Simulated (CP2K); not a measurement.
# C2H4BNO2 (SMILES COB(O)C#N) at PM6

Aim: the energy difference between two shapes of C2H4BNO2 at PM6, from 2 runs. 

The calculation is run with CP2K 2026.2.

2 further runs of the same task are left out: 2 set aside as unsound or not needed.

## Step 1: The molecule

The species is C2H4BNO2 (10 atoms), meant as a singlet with charge 0. SMILES: `COB(O)C#N`. The shape is that of a GFN2-xTB optimisation. This is one conformer, not always the lowest.

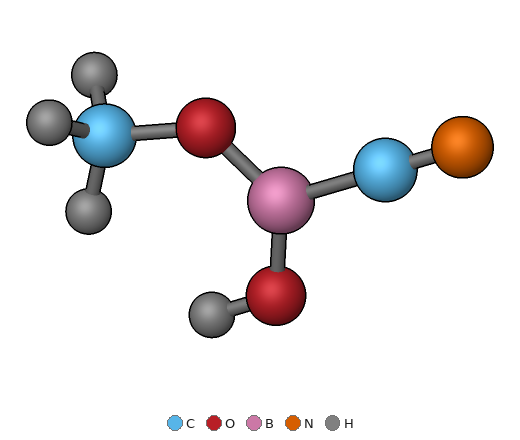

Viewed from a chosen angle; carbon blue, oxygen red, boron pink, nitrogen orange, hydrogen grey.

## Step 2: Energy and forces at PM6

gas.inp

```
&GLOBAL
  PROJECT gas
  RUN_TYPE ENERGY_FORCE
  PRINT_LEVEL MEDIUM
&END GLOBAL

&FORCE_EVAL
  METHOD QUICKSTEP
  &DFT
    # Quickstep
    &QS
      METHOD PM6
      EPS_DEFAULT 1.0E-10
      &SE
        &COULOMB
          CUTOFF [angstrom] 50
          RC_RANGE [angstrom] 0
        &END COULOMB
        &EXCHANGE
          CUTOFF [angstrom] 50
          RC_RANGE [angstrom] 0
        &END EXCHANGE
      &END SE
    &END QS
    # no periodic images
    &POISSON
      PERIODIC NONE
      POISSON_SOLVER ANALYTIC
    &END POISSON
    # self-consistent field
    &SCF
      SCF_GUESS ATOMIC
      EPS_SCF 1.0E-06
      MAX_SCF 150
      ADDED_MOS 2
      &DIAGONALIZATION
        ALGORITHM STANDARD
      &END DIAGONALIZATION
      &MIXING
        METHOD DIRECT_P_MIXING
        ALPHA 0.4
      &END MIXING
    &END SCF
    &PRINT
      &MOMENTS
        PERIODIC F
        REFERENCE COM
        MAX_MOMENT 1
      &END MOMENTS
      &MO ON
        ENERGIES T
        OCCUPATION_NUMBERS T
        NDIGITS 6
        &EACH
          QS_SCF 0
        &END EACH
        ADD_LAST NUMERIC
      &END MO
      &HIRSHFELD OFF
      &END HIRSHFELD
    &END PRINT
  &END DFT
  &SUBSYS
    &CELL
      ABC 19.5 20.7 18.8
      PERIODIC NONE
    &END CELL
    &COORD
      C     -1.113950    -0.976670    -0.506100
      O     -0.686490     0.238760     0.056990
      B      0.584160     0.608020     0.309180
      O      1.711100    -0.096740     0.080740
      C      0.750740     2.014740     0.936460
      N      0.873480     3.055640     1.398360
      H     -0.290600    -1.671950    -0.700840
      H     -1.626950    -0.761520    -1.446410
      H     -1.817800    -1.445590     0.185060
      H      1.616310    -0.964680    -0.313440
    &END COORD
    &TOPOLOGY
      &CENTER_COORDINATES
      &END CENTER_COORDINATES
    &END TOPOLOGY
  &END SUBSYS
  &PRINT
    &FORCES ON
    &END FORCES
  &END PRINT
&END FORCE_EVAL
```

On the command line:

```bash
$ OMP_NUM_THREADS=1 cp2k.psmp -i gas.inp -o gas.out
```

Standard output:

```text
CP2K| version string:                                       CP2K version 2026.2
[...]
 GLOBAL| Method name                                                        CP2K
[...]
 GLOBAL| Run type                                                   ENERGY_FORCE
[...]
                             - Atoms:                                         10
[...]
                             - Spherical basis functions:                     28
[...]
 Number of electrons:                                                         32
[...]
     1 P_Mix/Diag. 0.40E+00    0.0     0.94973568       -33.0414473652 -3.30E+01
[...]
    17 DIIS/Diag.  0.11E-06    0.0     0.00000015       -41.1189458632 -2.61E-12
  *** SCF run converged in    17 steps ***
  Core-core repulsion energy [eV]:                           2412.08172309051224
  Core Hamiltonian energy [eV]:                             -1839.73468096392298
  Two-electron integral energy [eV]:                        -3382.50092357290896
  Electronic energy [eV]:                                   -3530.98514275037724
  Total energy [eV]:                                        -1118.90341965986499
  Atomic reference energy [eV]:                              1113.94206122236869
  Heat of formation [kcal/mol]:                              -114.41165262389646
[...]
 SE_DIPOLE| Moment [Debye]          1.35026130       5.79125021       2.64102645
 SE_DIPOLE| Derivative [a.u.]       0.00000000       0.00000000       0.00000000
 ENERGY| Total FORCE_EVAL ( QS ) energy [hartree]            -41.118945863177061
 FORCES| Atomic forces [hartree/bohr]
 FORCES|   Atom     x               y               z               |f|
 FORCES|      1  4.51126489E-03 -1.32370247E-02 -5.63708239E-03   1.50780314E-02
 FORCES|      2 -1.76695873E-02  2.98912896E-03  1.17766344E-04   1.79210233E-02
 FORCES|      3  3.31471775E-03  1.90778777E-02  8.59146544E-03   2.11840990E-02
 FORCES|      4  7.89663685E-03 -1.44257986E-02 -5.91666505E-03   1.74776275E-02
 FORCES|      5 -3.11117789E-03 -1.99127675E-02 -8.93640149E-03   2.20467006E-02
 FORCES|      6  2.28938342E-03  1.79478461E-02  8.03516397E-03   1.97972300E-02
 FORCES|      7  2.07842759E-03  1.27510981E-05  3.43600009E-04   2.10667624E-03
 FORCES|      8 -1.37329899E-03  5.03890480E-03 -2.90232707E-03   5.97494888E-03
 FORCES|      9 -2.37882382E-03  1.64741255E-03  5.49134888E-03   6.20706722E-03
 FORCES|     10  4.44245752E-03  8.61669648E-04  8.13131359E-04   4.59772618E-03
 FORCES| Sum     8.74300632E-16 -7.07767178E-16 -2.08166817E-16
 FORCES| Total atomic force                                       1.14397089E-15
[...]
```

Run time: 0.93 s. Hardware: 1 thread of Intel Xeon 6975P-C (Granite Rapids), shared host; peak memory 0.19 GiB.

## Step 3: The distorted shape at the same level

mol.inp

```
&GLOBAL
  PROJECT mol
  RUN_TYPE ENERGY_FORCE
  PRINT_LEVEL MEDIUM
&END GLOBAL
&FORCE_EVAL
  METHOD Quickstep
  &DFT
    &QS
      METHOD PM6
      EPS_DEFAULT 1.0E-10
      &SE
        &COULOMB
          CUTOFF [angstrom] 50
          RC_RANGE [angstrom] 0
        &END COULOMB
        &EXCHANGE
          CUTOFF [angstrom] 50
          RC_RANGE [angstrom] 0
        &END EXCHANGE
      &END SE
    &END QS
    &POISSON
      PERIODIC NONE
      POISSON_SOLVER ANALYTIC
    &END POISSON
    &SCF
      SCF_GUESS ATOMIC
      EPS_SCF 1.0E-06
      MAX_SCF 150
      ADDED_MOS 2
      &DIAGONALIZATION
        ALGORITHM STANDARD
      &END DIAGONALIZATION
      &MIXING
        METHOD DIRECT_P_MIXING
        ALPHA 0.4
      &END MIXING
    &END SCF
    &PRINT
      &MOMENTS
        PERIODIC F
        REFERENCE COM
        MAX_MOMENT 1
      &END MOMENTS
      &MO ON
        ENERGIES T
        OCCUPATION_NUMBERS T
        NDIGITS 6
        &EACH
          QS_SCF 0
        &END EACH
        ADD_LAST NUMERIC
      &END MO
      &HIRSHFELD OFF
      &END HIRSHFELD
    &END PRINT
  &END DFT
  &SUBSYS
    &CELL
      ABC 19.6 20.7 18.9
      PERIODIC NONE
    &END CELL
    &COORD
      C     -1.146461    -1.062384    -0.475855
      O     -0.759641     0.284064     0.137939
      B      0.571695     0.588180     0.313950
      O      1.752067    -0.043837    -0.007761
      C      0.751146     2.055258     1.056303
      N      0.931015     3.028820     1.347133
      H     -0.320115    -1.699092    -0.679639
      H     -1.680668    -0.829914    -1.520739
      H     -1.868282    -1.459533     0.182202
      H      1.567875    -0.973125    -0.318120
    &END COORD
    &TOPOLOGY
      &CENTER_COORDINATES
      &END CENTER_COORDINATES
    &END TOPOLOGY
  &END SUBSYS
  &PRINT
    &FORCES ON
    &END FORCES
  &END PRINT
&END FORCE_EVAL
```

On the command line:

```bash
$ OMP_NUM_THREADS=1 cp2k.psmp mol.inp > mol.out
```

Standard output:

```text
CP2K| version string:                                       CP2K version 2026.2
[...]
 GLOBAL| Method name                                                        CP2K
[...]
 GLOBAL| Run type                                                   ENERGY_FORCE
[...]
                             - Atoms:                                         10
[...]
                             - Spherical basis functions:                     28
[...]
 Number of electrons:                                                         32
[...]
     1 P_Mix/Diag. 0.40E+00    0.0     0.93465262       -33.0214602136 -3.30E+01
[...]
    17 DIIS/Diag.  0.10E-06    0.0     0.00000012       -41.0585007774 -2.30E-12
  *** SCF run converged in    17 steps ***
  Core-core repulsion energy [eV]:                           2381.60472249657278
  Core Hamiltonian energy [eV]:                             -1839.01913269126908
  Two-electron integral energy [eV]:                        -3319.68843006686120
  Electronic energy [eV]:                                   -3498.86334772469945
  Total energy [eV]:                                        -1117.25862522812690
  Atomic reference energy [eV]:                              1113.94206122236869
  Heat of formation [kcal/mol]:                               -76.48178895198103
[...]
 SE_DIPOLE| Moment [Debye]          1.64708036       6.15151325       2.71686022
 SE_DIPOLE| Derivative [a.u.]       0.00000000       0.00000000       0.00000000
 ENERGY| Total FORCE_EVAL ( QS ) energy [hartree]            -41.058500777384580
 FORCES| Atomic forces [hartree/bohr]
 FORCES|   Atom     x               y               z               |f|
 FORCES|      1 -4.40258989E-03  5.84173542E-02 -3.02949049E-02   6.59526446E-02
 FORCES|      2 -4.04416006E-03 -5.21209771E-02 -2.48422588E-02   5.78799560E-02
 FORCES|      3 -1.68114477E-03  4.59482219E-02  2.89716475E-02   5.43453926E-02
 FORCES|      4 -1.84340324E-02 -1.72489816E-02 -3.13874433E-03   2.54399810E-02
 FORCES|      5 -6.57006923E-02 -3.97827072E-01 -1.43220278E-01   4.27896025E-01
 FORCES|      6  6.41263934E-02  3.61958670E-01  1.17227342E-01   3.85834839E-01
 FORCES|      7  1.08216267E-02 -2.71063356E-03  2.91566575E-03   1.15306654E-02
 FORCES|      8  1.96874717E-02 -6.42579749E-04  3.82145899E-02   4.29926079E-02
 FORCES|      9 -9.72785745E-03 -5.09539366E-03  1.37315778E-02   1.75826754E-02
 FORCES|     10  9.35498514E-03  9.32139095E-03  4.35363827E-04   1.32133878E-02
 FORCES| Sum    -8.32667268E-17  3.60822483E-16 -2.22044605E-16
 FORCES| Total atomic force                                       4.31775426E-16
[...]
```

It took 1 s on 1 thread of Intel Xeon 6975P-C (Granite Rapids), shared host; peak memory 0.19 GiB.

## Step 4: What came out

At PM6:

| quantity | value |
| --- | --- |
| first shape: total energy | -41.11895 Eh |
| first shape: dipole moment | 6.51 D |
| first shape: HOMO energy | -11.94 eV |
| first shape: LUMO energy | 0.49 eV |
| first shape: HOMO–LUMO gap | 12.43 eV |
| first shape: heat of formation at this unrelaxed shape | -114.4 kcal/mol |
| first shape: largest force on an atom | 1.134 eV/Å |
| distorted shape: total energy | -41.05850 Eh |
| distorted shape: dipole moment | 6.92 D |
| distorted shape: HOMO energy | -11.14 eV |
| distorted shape: LUMO energy | 0.27 eV |
| distorted shape: HOMO–LUMO gap | 11.41 eV |
| distorted shape: heat of formation at this unrelaxed shape | -76.5 kcal/mol |
| distorted shape: largest force on an atom | 22.003 eV/Å |
| energy change with the atoms displaced | 1.645 eV |

What this shows: With the atoms displaced the energy rises by 1.64 eV (38 kcal/mol). The first shape isn't relaxed at this level, so the change isn't measured from a minimum. The largest force (first shape) is 1.13 eV/Å: the shape isn't a stationary point for this species at this level.
